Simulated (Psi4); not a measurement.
# Geometry relaxation of SiF5 (charge −1) (part 1 of 4)

The run: geometry relaxation of SiF5, charge −1, SMILES F[Si-](F)(F)(F)F. Method and program: wB97X-D/def2-SVPD, RKS (Psi4 1.11).

The run did not end well. The geometry comes from this level: PBE0-D4/def2-TZVPD.

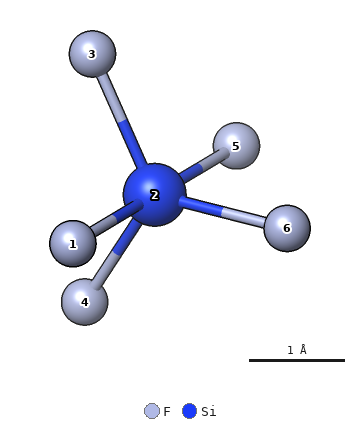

*The starting structure (ball-and-stick view, seen at a tilt; atoms are numbered from 1 in the order of the input).*

## What the run reported

- outcome: not converged
- hardware: 1 thread of Intel Xeon (Granite Rapids), 64 GiB of memory available, shared host
- wall time: 5.1 min
- peak memory: 1 GiB

## Diagnosis

The run did not converge: “Could not converge geometry optimization in 50 iterations.” Its last values are not results.

## Input (job.in)
```
memory 1600 MB

molecule molecule1 {
  -1 1
  F
  Si 1 r2
  F 2 r3 1 a3
  F 2 r4 3 a4 1 d4
  F 2 r5 3 a5 1 d5
  F 2 r6 3 a6 1 d6

  r2 = 1.668752
  r3 = 1.627518
  a3 = 89.99133
  r4 = 1.627543
  a4 = 120.027
  d4 = 89.99315
  r5 = 1.668755
  a5 = 89.99457
  d5 = 179.98179
  r6 = 1.627403
  a6 = 119.98686
  d6 = -90.0075
  symmetry c1
}

set basis def2-SVPD

optimize('wb97x-d')
print_variables()
```

Command:
```bash
psi4 job.in job.out -n 1
```

## Output
```
Psi4 1.11 release

gradient() will perform analytic gradient computation.

   => Loading Basis Set <=

    Name: DEF2-SVPD
    Role: ORBITAL
    Keyword: BASIS

   => WB97X-D: Empirical Dispersion <=

    Chai and Head-Gordon Dispersion Correction

        s6 =       1.000000

         ---------------------------------------------------------
                                   SCF
                              RKS Reference
                        1 Threads,   1525 MiB Core
         ---------------------------------------------------------

  ==> Geometry <==

    Molecular point group: c1
    Full point group: C1

    Geometry (in Angstrom), charge = -1, multiplicity = 1:

       Center              X                  Y                   Z               Mass
    ------------   -----------------  -----------------  -----------------  -----------------
         F            0.000012576911     0.000017735158    -1.668754928436    18.998403162730
         SI           0.000012576911     0.000017735158    -0.000002928436    27.976926534650
         F            0.000012576911    -1.627500246209    -0.000249204534    18.998403162730
         F           -1.409097359499     0.814453369149    -0.000048154214    18.998403162730
         F           -0.000517794229    -0.000392931120     1.668751936751    18.998403162730
         F            1.409571479227     0.813395956343     0.000304662827    18.998403162730

  Running in c1 symmetry.

  Rotational constants: A =      0.11167  B =      0.09300  C =      0.09297 [cm^-1]
  Rotational constants: A =   3347.67465  B =   2788.00916  C =   2787.25642 [MHz]
  Nuclear repulsion =  371.609737646436656

  Charge       = -1
  Multiplicity = 1
  Electrons    = 60
  Nalpha       = 30
  Nbeta        = 30

  ==> Algorithm <==

  SCF Algorithm Type is DF.
  DIIS enabled.
  MOM disabled.
  Fractional occupation disabled.
  Guess Type is SAD.
  Energy threshold   = 1.00e-08
  Density threshold  = 1.00e-08
  Integral threshold = 1.00e-12

  ==> Primary Basis <==

  Basis Set: DEF2-SVPD
    Blend: DEF2-SVPD
    Number of shells: 55
    Number of basis functions: 139
    Number of Cartesian functions: 151
    Spherical Harmonics?: true
    Max angular momentum: 2

  ==> DFT Potential <==

   => LibXC <=

    Version 7.1.2

   => Composite Functional: WB97X-D <=

    wB97X-D Hyb-GGA Exchange-Correlation Functional

    Deriv               =              1
    GGA                 =           TRUE
    Meta                =          FALSE

    Exchange Hybrid     =           TRUE
    MP2 Hybrid          =          FALSE

   => Exchange-Correlation Functionals <=

    1.0000   wB97X-D range-separated functional

   => Exact (HF) Exchange <=

    0.7780            HF,LR [omega = 0.2000]
    0.2220               HF

   => LibXC Density Thresholds  <==

    XC_HYB_GGA_XC_WB97X_D:  1.00E-14

   => Molecular Quadrature <=

    Radial Scheme          =       TREUTLER
    Pruning Scheme         =           NONE
    Nuclear Scheme         =       TREUTLER

    Blocking Scheme        =         OCTREE
    BS radius alpha        =              1
    Pruning alpha          =              1
    Radial Points          =             75
    Spherical Points       =            302
    Total Points           =         131009
    Total Blocks           =           1053
    Max Points             =            256
    Max Functions          =            136
    Weights Tolerance      =       1.00E-15

   => Loading Basis Set <=

    Name: (DEF2-SVPD AUX)
    Role: JKFIT
    Keyword: DF_BASIS_SCF

  ==> Integral Setup <==

  DFHelper Memory: AOs need 0.226 GiB; user supplied 0.669 GiB.
  SCF_SUBTYPE=INCORE selected. In-core MEM_DF algorithm will be used.
  Using in-core AOs.

  ==> MemDFJK: Density-Fitted J/K Matrices <==

    J tasked:                   Yes
    K tasked:                   Yes
    wK tasked:                  Yes
    Omega:                2.000E-01
    Memory [MiB]:               684
    Algorithm:                 Core
    Schwarz Cutoff:           1E-12
    Mask sparsity (%):       0.8799
    Fitting Condition:        1E-10

   => Auxiliary Basis Set <=

  Basis Set: (DEF2-SVPD AUX)
    Blend: DEF2-UNIVERSAL-JKFIT
    Number of shells: 163
    Number of basis functions: 513
    Number of Cartesian functions: 620
    Spherical Harmonics?: true
    Max angular momentum: 4

  Cached 100.0% of DFT collocation blocks in 0.449 [GiB].

  Minimum eigenvalue in the overlap matrix is 3.3487014371E-04.
  Reciprocal condition number of the overlap matrix is 4.0674640082E-05.
    Using symmetric orthogonalization.

  ==> Pre-Iterations <==

  SCF Guess: Superposition of Atomic Densities via on-the-fly atomic UHF (no occupation information).

   -------------------------
    Irrep   Nso     Nmo
   -------------------------
     A        139     139
   -------------------------
    Total     139     139
   -------------------------

  ==> Iterations <==

                           Total Energy        Delta E     RMS |[F,P]|

   @DF-RKS iter SAD:  -787.52030601664887   -7.87520e+02   0.00000e+00
   @DF-RKS iter   1:  -788.26570116039181   -7.45395e-01   6.08539e-03 ADIIS/DIIS
   @DF-RKS iter   2:  -788.24701727011120    1.86839e-02   6.68924e-03 ADIIS/DIIS
   @DF-RKS iter   3:  -788.49743020574545   -2.50413e-01   1.26271e-04 ADIIS/DIIS
   @DF-RKS iter   4:  -788.49758248179023   -1.52276e-04   6.29025e-05 DIIS
   @DF-RKS iter   5:  -788.49760319760480   -2.07158e-05   3.16623e-05 DIIS
   @DF-RKS iter   6:  -788.49760900243143   -5.80483e-06   4.90939e-06 DIIS
   @DF-RKS iter   7:  -788.49760917101003   -1.68579e-07   4.03723e-07 DIIS
   @DF-RKS iter   8:  -788.49760917380843   -2.79840e-09   7.49236e-08 DIIS
   @DF-RKS iter   9:  -788.49760917390540   -9.69749e-11   9.01269e-09 DIIS
  Energy and wave function converged.

  ==> Post-Iterations <==

   Electrons on quadrature grid:
      Ntotal   =   59.9999337437 ; deviation = -6.626e-05

    Orbital Energies [Eh]
    ---------------------

    Doubly Occupied:

       1A    -66.225452     2A    -24.620950     3A    -24.620866
       4A    -24.620836     5A    -24.588004     6A    -24.587947
       7A     -5.326080     8A     -3.677017     9A     -3.677015
      10A     -3.674620    11A     -1.110433    12A     -1.074781
      13A     -1.074730    14A     -1.043159    15A     -1.024878
      16A     -0.486084    17A     -0.414449    18A     -0.414429
      19A     -0.405109    20A     -0.364788    21A     -0.364782
      22A     -0.347792    23A     -0.347754    24A     -0.325736
      25A     -0.317625    26A     -0.298354    27A     -0.287685
      28A     -0.287683    29A     -0.267297    30A     -0.267247

    Virtual:

      31A      0.228203    32A      0.294057    33A      0.299688
      34A      0.299699    35A      0.325001    36A      0.352620
      37A      0.352637    38A      0.389372    39A      0.410630
      40A      0.410670    41A      0.416041    42A      0.421508
      43A      0.444966    44A      0.445067    45A      0.469756
      46A      0.469764    47A      0.473416    48A      0.473446
      49A      0.478908    50A      0.531784    51A      0.539558
      52A      0.539581    53A      0.570432    54A      0.576635
      55A      0.576754    56A      0.608410    57A      0.647884
      58A      0.647892    59A      0.722339    60A      0.734619
      61A      0.787962    62A      0.791010    63A      0.791029
      64A      0.834187    65A      0.834242    66A      0.857600
      67A      0.895450    68A      0.895468    69A      0.909213
      70A      0.930257    71A      0.930269    72A      0.961750
      73A      0.961761    74A      0.980616    75A      1.010161
      76A      1.041267    77A      1.041338    78A      1.066292
      79A      1.066428    80A      1.097976    81A      1.098038
      82A      1.119636    83A      1.119663    84A      1.123805
      85A      1.135005    86A      1.274053    87A      1.281713
      88A      1.281801    89A      1.326128    90A      1.326156
      91A      1.329729    92A      1.331773    93A      1.331928
      94A      1.370780    95A      1.620413    96A      1.705115
      97A      1.705158    98A      1.781597    99A      1.781669
     100A      1.996233   101A      2.036038   102A      2.036072
     103A      2.038413   104A      2.038755   105A      2.073681
     106A      2.104533   107A      2.128895   108A      2.129072
     109A      2.163700   110A      2.345477   111A      2.345754
     112A      2.424741   113A      2.468871   114A      2.531729
     115A      3.604947   116A      3.607558   117A      3.620378
     118A      3.620393   119A      3.630695   120A      3.630767
     121A      3.635773   122A      3.635826   123A      3.646504
     124A      3.646563   125A      3.664054   126A      3.672016
     127A      3.672023   128A      3.672239   129A      3.672252
     130A      3.696615   131A      3.699683   132A      3.707019
     133A      3.707093   134A      3.782587   135A      3.815442
     136A      3.815570   137A      4.019685   138A      4.019719
     139A      4.121460

    Final Occupation by Irrep:
              A
    DOCC [    30 ]
    NA   [    30 ]
    NB   [    30 ]

  @DF-RKS Final Energy:  -788.49760917390540

   => Energetics <=

    Nuclear Repulsion Energy =            371.6097376464366562
    One-Electron Energy =               -1851.8791624361872437
    Two-Electron Energy =                 744.3912278564223470
    DFT Exchange-Correlation Energy =     -52.6181363319770767
    Empirical Dispersion Energy =          -0.0012759085999352
    VV10 Nonlocal Energy =                  0.0000000000000000
    Total Energy =                       -788.4976091739054027

Computation Completed

Properties will be evaluated at   0.000000,   0.000000,   0.000000 [a0]

Properties computed using the SCF density matrix

 Multipole Moments:

 ------------------------------------------------------------------------------------
     Multipole            Electronic (a.u.)      Nuclear  (a.u.)        Total (a.u.)
 ------------------------------------------------------------------------------------

 L = 1.  Multiply by 2.5417464519 to convert [e a0] to [Debye]
 Dipole X            :          0.0003423            0.0000177            0.0003601
 Dipole Y            :          0.0002268            0.0000250            0.0002518
 Dipole Z            :         -0.0000139           -0.0000041           -0.0000181
 Magnitude           :                                                    0.0004398

 ------------------------------------------------------------------------------------

	total time  =          7 seconds =       0.12 minutes

         ------------------------------------------------------------
                                   SCF GRAD
         ------------------------------------------------------------

  ==> Geometry <==

    Molecular point group: c1
    Full point group: C1

    Geometry (in Angstrom), charge = -1, multiplicity = 1:

       Center              X                  Y                   Z               Mass
    ------------   -----------------  -----------------  -----------------  -----------------
         F            0.000012576911     0.000017735158    -1.668754928436    18.998403162730
         SI           0.000012576911     0.000017735158    -0.000002928436    27.976926534650
         F            0.000012576911    -1.627500246209    -0.000249204534    18.998403162730
         F           -1.409097359499     0.814453369149    -0.000048154214    18.998403162730
         F           -0.000517794229    -0.000392931120     1.668751936751    18.998403162730
         F            1.409571479227     0.813395956343     0.000304662827    18.998403162730

  Nuclear repulsion =  371.609737646436656

  ==> Basis Set <==

  Basis Set: DEF2-SVPD
    Blend: DEF2-SVPD
    Number of shells: 55
    Number of basis functions: 139
    Number of Cartesian functions: 151
    Spherical Harmonics?: true
    Max angular momentum: 2

  ==> DFJKGrad: Density-Fitted SCF Gradients <==

    Gradient:                    1
    J tasked:                  Yes
    K tasked:                  Yes
    wK tasked:                 Yes
    Omega:               2.000E-01
    Integrals threads:           1
    Memory [MiB]:             1144
    Schwarz Cutoff:          1E-12
    Fitting Condition:       1E-10

   => Auxiliary Basis Set <=

  Basis Set: (DEF2-SVPD AUX)
    Blend: DEF2-UNIVERSAL-JKFIT
    Number of shells: 163
    Number of basis functions: 513
    Number of Cartesian functions: 620
    Spherical Harmonics?: true
    Max angular momentum: 4

   => Molecular Quadrature <=

    Radial Scheme          =       TREUTLER
    Pruning Scheme         =           NONE
    Nuclear Scheme         =       TREUTLER

    Blocking Scheme        =         OCTREE
    BS radius alpha        =              1
    Pruning alpha          =              1
    Radial Points          =             75
    Spherical Points       =            302
    Total Points           =         131009
    Total Blocks           =           1053
    Max Points             =            256
    Max Functions          =            136
    Weights Tolerance      =       1.00E-15

  -Total Gradient:
     Atom            X                  Y                   Z
    ------   -----------------  -----------------  -----------------
       1       -0.000006434907    -0.000017678809     0.015230818890
       2        0.000150473475     0.000077090788    -0.000002171143
       3        0.000248043326     0.018757467726    -0.000003406229
       4        0.016408489584    -0.009261070497     0.000011101823
       5       -0.000012783167    -0.000003520621    -0.015230536360
       6       -0.016308415017    -0.009393107817    -0.000005619238

	total time  =          2 seconds =       0.03 minutes

    			-----------------------------------------

    			 OPTKING 3.0: for geometry optimizations

    			        with contributions from

    			-----------------------------------------

	                            ===> Fragment 1 <==

	 Z (Atomic Numbers)          Masses                          Geom
	       9.000000            18.998403          0.00002377  0.00003351 -3.15348979
	      14.000000            27.976927          0.00002377  0.00003351 -0.00000553
	       9.000000            18.998403          0.00002377 -3.07552973 -0.00047093
	       9.000000            18.998403         -2.66280809  1.53909381 -0.00009100
	       9.000000            18.998403         -0.00097849 -0.00074253  3.15348413
	       9.000000            18.998403          2.66370405  1.53709559  0.00057573

	 - Coordinate -           - BOHR/RAD -       - ANG/DEG -
	 R(1,2)           =         3.153484           1.668752
	 R(2,3)           =         3.075563           1.627518
	 R(2,4)           =         3.075611           1.627543
	 R(2,5)           =         3.153490           1.668755
	 R(2,6)           =         3.075346           1.627403
	 B(1,2,3)         =         1.570645          89.991330
	 B(1,2,4)         =         1.570769          89.998408
	 L(1,2,5)         =         3.141191         179.976969
	 l(1,2,5)         =         3.141593         180.000000
	 B(1,2,6)         =         1.570985          90.010829
	 B(3,2,4)         =         2.094866         120.027000
	 B(3,2,5)         =         1.570702          89.994570
	 B(3,2,6)         =         2.094166         119.986860
	 B(4,2,5)         =         1.570672          89.992882
	 B(4,2,6)         =         2.094153         119.986140
	 B(5,2,6)         =         1.571006          90.011990

	        --- Internal Coordinate Step in ANG or DEG, aJ/ANG or AJ/DEG ---
	-------------------------------------------------------------------------------
	           Coordinate      Previous         Force          Change          New
	           ----------      --------        ------          ------        ------
[... cut ...]
	               R(1,2)       1.69541       -0.01759       -0.00003       1.69538
	               R(2,3)       1.64649        0.02544        0.00005       1.64654
	               R(2,4)       1.66158       -0.01729       -0.00003       1.66155
	               R(2,5)       1.69477       -0.01531       -0.00005       1.69472
	               R(2,6)       1.66087       -0.01563       -0.00003       1.66084
	             B(1,2,3)      90.92718       -0.00024       -0.00263      90.92454
	             B(1,2,4)      89.59264        0.00122        0.00022      89.59285
	             L(1,2,5)     178.13315        0.00029        0.00515     178.13830
	             l(1,2,5)     180.00000        0.00196        0.00199     180.00199
	             B(1,2,6)      89.48070       -0.00099        0.00224      89.48294
	             B(3,2,4)     119.84685       -0.00006       -0.00194     119.84490
	             B(3,2,5)      90.93505       -0.00024       -0.00236      90.93268
	             B(3,2,6)     119.70555       -0.00005       -0.00041     119.70514
	             B(4,2,5)      89.59451        0.00123        0.00027      89.59478
	             B(4,2,6)     120.44760        0.00010        0.00235     120.44996
	             B(5,2,6)      89.48244       -0.00099        0.00231      89.48475
	-------------------------------------------------------------------------------

	                                 ==> Convergence Check <==

	Measures of convergence in internal coordinates in au.

	Criteria marked as inactive (o), active & met (*), and active & unmet ( ).
```
